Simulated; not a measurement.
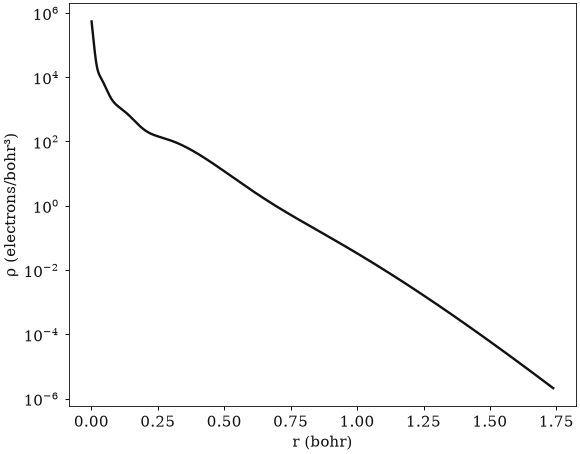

Pu³³⁺ (Z = 94, 61 electrons); electrons: [Kr] 4d10 4f14 5s1 (high spin). All numbers are computed, not measured: non-relativistic Kohn-Sham, LB94 model potential, spin-polarised, spherical densities, point nucleus (the in-house radial solver).

The plot shows the electron density ρ(r) on a logarithmic scale.

**Read the plot.**

The density falls from 540000 electrons/bohr³ at the inner end (r = 0.00053 bohr) to 0.001 at r = 1.29 bohr, a common measure of the size of an atom or ion. The highest occupied orbital, 5s up (⟨r⟩ = 0.646 bohr, −1105 eV), is also the most diffuse and sets the fall-off far out: over the last part drawn ln ρ falls by 14 per bohr, against 2√(−2ε) = 18 for the pure exponential. At the nucleus d ln ρ/dr is −190 per bohr, near the cusp value −2Z = −188. The steps in the slope mark the shells; the radial density has its minima at 0.021, 0.082 and 0.22 bohr.

The run behind this took 0.37 s of wall time on one thread (processor not recorded).
